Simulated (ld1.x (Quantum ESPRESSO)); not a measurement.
# Copper: generating and testing a PAW potential

Task: generate the file, and judge it by its errors in other configurations, its logarithmic derivatives, its ghosts and its cutoff.

The numbers are computed with ld1.x (Quantum ESPRESSO) 7.5 (PBEsol, scalar-relativistic, spin-unpolarised reference atom).

## Step 1: Starting point

The settings as typed:

```json
{"element": "copper (Cu, Z = 29)", "type": "PAW", "frozen core": "[Ne]", "valence charge": "19", "reference configuration": "3s2 3p6 3d10 4s1 4p0", "partial waves": "3s (bound): rcut 1.25, rcutus 1.45 bohr; 4s (bound): rcut 1.25, rcutus 1.45 bohr; 3p (bound): rcut 1.05, rcutus 1.20 bohr; 4p (bound, empty): rcut 1.05, rcutus 1.20 bohr; 3d (bound): rcut 0.70, rcutus 0.80 bohr; 3d channel at 1.35 Ry: rcut 0.70, rcutus 0.80 bohr", "local potential": "all-electron potential smoothed inside 0.70 bohr (lloc = -1)", "core correction": "Bessel-smoothed model core inside 0.60 bohr", "augmentation charge": "BESSEL, radius 0.75 bohr"}
```

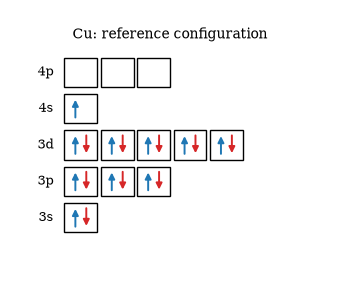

The outer shells as boxes. The arrows follow Hund's rule for the drawing; the calculation itself is spin-unpolarised.

The nodes and maxima of the atom's own shells, from an earlier all-electron run, set the scale for the radii.

All-electron outer shells of the reference configuration (PBEsol, scalar-relativistic, ld1.x):

```
shell  level (eV)  outermost node (bohr)  outermost maximum (bohr)
   2s    -1061.45                   0.07                      0.20
   2p     -916.42                      –                      0.16
   3s     -114.40                   0.29                      0.61
   3p      -72.00                   0.26                      0.62
   3d       -5.06                      –                      0.60
   4s       -4.61                   0.89                      2.27
   4p       -0.64                   0.98                      3.56
```

## Step 2: Generating the potential

Cu.in

```
 &input
   title='Cu', zed=29., rel=1, dft='PBESOL', iswitch=3,
   config='[Ar] 3d10 4s1 4p0',
   nld=3, rlderiv=1.60, eminld=-10.0, emaxld=5.0, deld=0.04
 /
 &inputp
   pseudotype=3, lpaw=.true., tm=.true., lloc=-1, rcloc=0.70,
   nlcc=.true., new_core_ps=.true., rcore=0.60,
   which_augfun='BESSEL', rmatch_augfun=0.75,
   file_pseudopw='Cu.UPF', file_wfcaegen='ae.wfc', file_wfcncgen='nc.wfc', file_beta='beta', file_chi='chi', file_wfcusgen='us.wfc'
 /
6
3S  1  0   2.00   0.00  1.25  1.45  0.0
4S  2  0   1.00   0.00  1.25  1.45  0.0
3P  2  1   6.00   0.00  1.05  1.20  0.0
4P  3  1   0.00   0.00  1.05  1.20  0.0
3D  3  2  10.00   0.00  0.70  0.80  0.0
3D  3  2   0.00   1.35  0.70  0.80  0.0
 &test
   configts(1)='3s2 3p6 3d10 4s1 4p0'
 /
```

The run is started by

```bash
ld1.x < Cu.in > Cu.out
```

What the program wrote to Cu.out (without the banner and most projector matrices):

```text
     Program LD1 v.7.5
     --------------------------- All-electron run ----------------------------

     Cu
     scalar relativistic calculation

     atomic number is 29.00
     dft =PBESOL   lsd =0 sic =0 latt =0  beta=0.20 tr2=1.0E-14
     Exchange-correlation= PBESOL
                           (   1   4  10   8   0   0   0)
     mesh =1199 r(mesh) = 100.25372 a.u. xmin = -7.00 dx = 0.01250
     1 Ry =  13.60569312 eV, c = 137.03599908

     n l     nl                  e(Ry)          e(Ha)          e(eV)
     1 0     1S 1( 2.00)      -649.9468      -324.9734     -8842.9766
     2 0     2S 1( 2.00)       -78.0149       -39.0075     -1061.4470
     2 1     2P 1( 6.00)       -67.3559       -33.6780      -916.4237
     3 0     3S 1( 2.00)        -8.4085        -4.2043      -114.4036
     3 1     3P 1( 6.00)        -5.2918        -2.6459       -71.9983
     3 2     3D 1(10.00)        -0.3718        -0.1859        -5.0588
     4 0     4S 1( 1.00)        -0.3387        -0.1693        -4.6077
     4 1     4P 1( 0.00)        -0.0467        -0.0234        -0.6357

     final scf error:  5.4E-16 reached in  26 iterations

     Etot =   -3306.982469 Ry,   -1653.491235 Ha,  -44993.788637 eV

     Ekin =    3355.815935 Ry,    1677.907968 Ha,   45658.201794 eV
     Encl =   -7965.901212 Ry,   -3982.950606 Ha, -108381.607342 eV
     Eh   =    1435.403959 Ry,     717.701980 Ha,   19529.665780 eV
     Exc  =    -132.301152 Ry,     -66.150576 Ha,   -1800.048868 eV

     normalization and overlap integrals

     s(1S/1S) =  1.000000  <r> =   0.0522  <r2> =    0.0037  r(max) =   0.0341
     s(2S/2S) =  1.000000  <r> =   0.2354  <r2> =    0.0654  r(max) =   0.1960
     s(2P/2P) =  1.000000  <r> =   0.2065  <r2> =    0.0523  r(max) =   0.1585
     s(3S/3S) =  1.000000  <r> =   0.7125  <r2> =    0.5874  r(max) =   0.6112
     s(3P/3P) =  1.000000  <r> =   0.7499  <r2> =    0.6661  r(max) =   0.6189
     s(3D/3D) =  1.000000  <r> =   1.0471  <r2> =    1.5726  r(max) =   0.6036
     s(4S/4S) =  1.000000  <r> =   2.9162  <r2> =   10.0616  r(max) =   2.2710
     s(4P/4P) =  1.000000  <r> =   5.1813  <r2> =   33.7497  r(max) =   3.5616

     ------------------------ End of All-electron run ------------------------

     --------------------- Generating PAW atomic setup --------------------

      Generating local potential from pseudized AE potential:
      Matching radius rcloc =   0.7000

      Local pseudo, rcloc= 0.693 Estimated cut-off energy=    51.58 Ry

      Computing core charge for nlcc:

       r > 0.60 : true rho core
      Core charge pseudized with two Bessel functions
      Integrated core pseudo-charge :   1.20
      Wfc-us  3S rcutus= 1.466  Estimated cut-off energy=    26.38 Ry
      Wfc-us  4S rcutus= 1.466  Estimated cut-off energy=    54.38 Ry
      Wfc-us  3P rcutus= 1.200  Estimated cut-off energy=    58.10 Ry
      Wfc-us  4P rcutus= 1.200  Estimated cut-off energy=   107.05 Ry
      Wfc-us  3D rcutus= 0.805  Estimated cut-off energy=   174.20 Ry
      Wfc-us  3D rcutus= 0.805  Estimated cut-off energy=   180.18 Ry

     Required augmentation: BESSEL   radius:    0.750000
     Suggested rho cutoff for augmentation: 173.75 Ry

     Estimated PAW energy = -483.871070 Ryd

     The PAW screened D coefficients
     5.64124     9.57281     0.00000     0.00000     0.00000     0.00000
     9.57281     7.60629     0.00000     0.00000     0.00000     0.00000
     0.00000     0.00000     0.36681     0.76748     0.00000     0.00000
     0.00000     0.00000     0.76748     0.16019     0.00000     0.00000
     0.00000     0.00000     0.00000     0.00000    -1.52219    -1.13626
     0.00000     0.00000     0.00000     0.00000    -1.13626    -0.83920

     The PAW descreened D coefficients (US)
    18.68337    -2.86872     0.00000     0.00000     0.00000     0.00000
    -2.86872    -3.92330     0.00000     0.00000     0.00000     0.00000
     0.00000     0.00000    11.98967    -0.20873     0.00000     0.00000
     0.00000     0.00000    -0.20873    -0.38737     0.00000     0.00000
     0.00000     0.00000     0.00000     0.00000     2.94394     2.47903
     0.00000     0.00000     0.00000     0.00000     2.47903     2.08300

     ------------------- End of pseudopotential generation -------------------

     [... the all-electron block is printed once more ...]


     Computing logarithmic derivative in   1.59038
     Computing logarithmic derivative in   1.59038
     Computing the partial wave expansion
     R is outside the sphere for l=    0 j= 0.00
     R is outside the sphere for l=    0 j= 0.00
     R is outside the sphere for l=    1 j= 0.00
     R is outside the sphere for l=    1 j= 0.00
     R is outside the sphere for l=    2 j= 0.00
     R is outside the sphere for l=    2 j= 0.00

     ---------------------- Testing the pseudopotential ----------------------

     Cu
     scalar relativistic calculation

     atomic number is 29.00   valence charge is 19.00
     dft = SLA  PW   PSX  PSC   lsd =0 sic =0 latt =0  beta=0.20 tr2=1.0E-14
     mesh =1199 r(mesh) = 100.25372 xmin = -7.00 dx = 0.01250

     n l     nl             e AE (Ry)        e PS (Ry)    De AE-PS (Ry)
     1 0     3S   1( 2.00)       -8.40851       -8.40859        0.00008
     2 1     3P   1( 6.00)       -5.29178       -5.29185        0.00008
     3 2     3D   1(10.00)       -0.37181       -0.37188        0.00007
     2 0     4S   1( 1.00)       -0.33866       -0.33870        0.00004
     3 1     4P   1( 0.00)       -0.04672       -0.04677        0.00005

     eps = 8.8E-16  iter = 12

     Etot =   -3306.982469 Ry,   -1653.491235 Ha,  -44993.788637 eV
     Etotps =  -483.870980 Ry,    -241.935490 Ha,   -6583.400058 eV

     Ekin =     438.537880 Ry,     219.268940 Ha,    5966.611821 eV
     Encl =   -1143.340766 Ry,    -571.670383 Ha,  -15555.943596 eV
     Ehrt =     353.232995 Ry,     176.616498 Ha,    4805.979735 eV
     Ecxc =    -132.301089 Ry,     -66.150545 Ha,   -1800.048019 eV
     (Ecc =      -2.803009 Ry,      -1.401504 Ha,     -38.136875 eV)

     ---------------------- End of pseudopotential test ----------------------
```

It took 1.1 s on 1 thread of Neoverse-V2, shared host. (Generation and the later configuration tests together.)

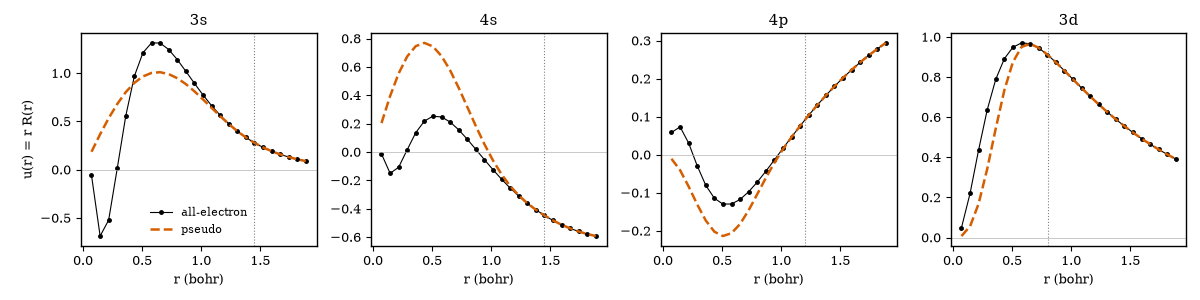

Bound waves of the atom and their pseudo partners (3s, 4s, 4p, 3d), with the matching radii dotted. The curves join 26 sampled radii, too few to resolve the innermost nodes.

## Step 3: Transferability test

Cu.test.in

```
 &input
   title='Cu', zed=29., rel=1, dft='PBESOL', iswitch=2,
   config='[Ar] 3d10 4s1 4p0'
 /
 &test
   file_pseudo='Cu.UPF', nconf=8,
   configts(1)='3s2 3p6 3d10 4s1 4p0',
   configts(2)='3s2 3p6 3d10 4s0 4p0',
   configts(3)='3s2 3p6 3d9 4s0 4p0',
   configts(4)='3s2 3p6 3d8 4s0 4p0',
   configts(5)='3s2 3p6 3d10 4s0.5 4p0',
   configts(6)='3s2 3p6 3d9 4s2 4p0',
   configts(7)='3s2 3p6 3d7 4s0 4p0',
   configts(8)='3s2 3p5 3d10 4s1 4p0'
 /
```

The run is started by

```bash
ld1.x < Cu.test.in > Cu.test.out
```

Cu.test.out, the pseudopotential blocks:

```text
     ---------------------- Testing the pseudopotential ----------------------

     Cu
     scalar relativistic calculation

     atomic number is 29.00   valence charge is 19.00
     dft =SLA  PW   PSX  PSC   lsd =0 sic =0 latt =0  beta=0.20 tr2=1.0E-14
     mesh =1199 r(mesh) = 100.25372 xmin = -7.00 dx = 0.01250

     n l     nl             e AE (Ry)        e PS (Ry)    De AE-PS (Ry)
     1 0     3S   1( 2.00)       -8.40851       -8.40859        0.00008
     2 1     3P   1( 6.00)       -5.29178       -5.29185        0.00008
     3 2     3D   1(10.00)       -0.37181       -0.37188        0.00006
     2 0     4S   1( 1.00)       -0.33866       -0.33870        0.00004
     3 1     4P   1( 0.00)       -0.04672       -0.04677        0.00005

     eps = 6.1E-15  iter = 12

     Etot =   -3306.982469 Ry,   -1653.491235 Ha,  -44993.788637 eV
     Etotps =  -483.870977 Ry,    -241.935489 Ha,   -6583.400028 eV

     Ekin =     438.537882 Ry,     219.268941 Ha,    5966.611851 eV
     Encl =   -1143.340765 Ry,    -571.670383 Ha,  -15555.943589 eV
     Ehrt =     353.232995 Ry,     176.616497 Ha,    4805.979729 eV
     Ecxc =    -132.301089 Ry,     -66.150545 Ha,   -1800.048018 eV
     (Ecc =      -2.803009 Ry,      -1.401504 Ha,     -38.136875 eV)

     ---------------------- End of pseudopotential test ----------------------

     ---------------------- Testing the pseudopotential ----------------------

     Cu
     [...]
     n l     nl             e AE (Ry)        e PS (Ry)    De AE-PS (Ry)
     1 0     3S   1( 2.00)       -9.03905       -9.04003        0.00098
     2 1     3P   1( 6.00)       -5.92482       -5.92585        0.00103
     3 2     3D   1(10.00)       -1.00265       -1.00305        0.00040
     2 0     4S   1( 0.00)       -0.86543       -0.86494       -0.00049
     3 1     4P   1( 0.00)       -0.46986       -0.46956       -0.00030

     eps = 2.3E-15  iter = 14

     Etot =   -3306.386894 Ry,   -1653.193447 Ha,  -44985.685430 eV
     Etotps =  -483.275555 Ry,    -241.637778 Ha,   -6575.298901 eV
     dEtot_ae =       0.595575 Ry
     dEtot_ps =       0.595422 Ry,   Delta E=       0.000153 Ry

     [...]
     ---------------------- End of pseudopotential test ----------------------

     ---------------------- Testing the pseudopotential ----------------------

     Cu
     [...]
     n l     nl             e AE (Ry)        e PS (Ry)    De AE-PS (Ry)
     1 0     3S   1( 2.00)      -10.28562      -10.28461       -0.00101
     2 1     3P   1( 6.00)       -7.16131       -7.15969       -0.00162
     3 2     3D   1( 9.00)       -2.17590       -2.17451       -0.00139
     2 0     4S   1( 0.00)       -1.62772       -1.63023        0.00250
     3 1     4P   1( 0.00)       -1.11166       -1.11214        0.00048

     eps = 3.1E-15  iter = 13

     Etot =   -3304.820424 Ry,   -1652.410212 Ha,  -44964.372515 eV
     Etotps =  -481.709051 Ry,    -240.854525 Ha,   -6553.985516 eV
     dEtot_ae =       2.162045 Ry
     dEtot_ps =       2.161927 Ry,   Delta E=       0.000118 Ry

     [...]
     ---------------------- End of pseudopotential test ----------------------
```

5 tests gave no usable energy difference (3s2 3p6 3d8 4s0 4p0; 3s2 3p6 3d10 4s0.5 4p0; 3s2 3p6 3d9 4s2 4p0; 3s2 3p6 3d7 4s0 4p0; others); the test run stopped with "negative rho".

The tests as a table, with energies relative to 3s2 3p6 3d10 4s1 4p0.

| valence configuration | charge | ΔE all-electron (eV) | error AE − PS (meV) |
| --- | --- | --- | --- |
| 3s2 3p6 3d10 4s0 4p0 | +1 | 8.103 | +2.1 |
| 3s2 3p6 3d9 4s0 4p0 | +2 | 29.416 | +1.6 |

## Step 4: Scattering by logarithmic derivatives

Taken from the files of the generation run. The phase is arctan(r·u′/u) with u = r·R, unwrapped, with energies in Ry. A pole is an energy at which the radial function vanishes at the test radius. The pseudo phase is shifted by a multiple of π to meet the all-electron one at the reference energy. Levels narrower than the energy grid can be missing from the poles. Left out: s, p, where the overlap operator is not positive , so their phases aren't trusted. The last column is the largest difference on the grid between −1 and +1 Ry.

```tsv
channel	radius (bohr)	reference (Ry)	poles AE	poles PS	window around the reference with phases within 0.05 rad (Ry)	largest difference near zero (rad)
d	1.59	-0.37	0.43	0.43	the whole range	0.001
```

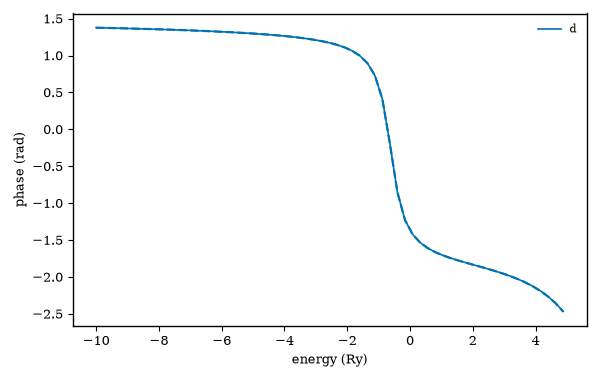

All-electron (solid) and pseudo (dashed) phases against energy.

## Step 5: Cutoff and ghost test in a Bessel basis

This step uses the generator's waves and projectors in a separate script. Basis: spherical Bessel functions vanishing at 20 bohr, q² up to the cutoff; potential fixed at the reference.

No cutoffs are read. The overlap operator is not positive in s, p (lowest eigenvalue -0.494), so the test is not defined there. The ghost test is not conclusive.

## Step 6: What came out

| quantity | value |
| --- | --- |
| cutoffs | not determined |
| bound ghosts | not determined |
| largest test error (AE − PS) | +2.1 meV, for 3s2 3p6 3d10 4s0 4p0 (5 tests unsolved) |
| largest phase difference near zero energy, channels read | 0.001 rad |
| lowest eigenvalue of the overlap (Bessel basis) | -0.494 (p) |

The overlap operator is not positive definite in s, p, so a plane-wave run would break down once the basis is large enough. By total energies transferability is very good where solved: the largest error is 2.1 meV on 8.1 eV, for 3s2 3p6 3d10 4s0 4p0. The test run broke off, so later configurations gave nothing; the verdict rests on few tests. No cutoffs are read. Ghosts could not be judged. Near zero energy the phases of the channels with partial waves that could be evaluated agree within 0.001 rad. These are tests on the free atom; a crystal test is still owed.
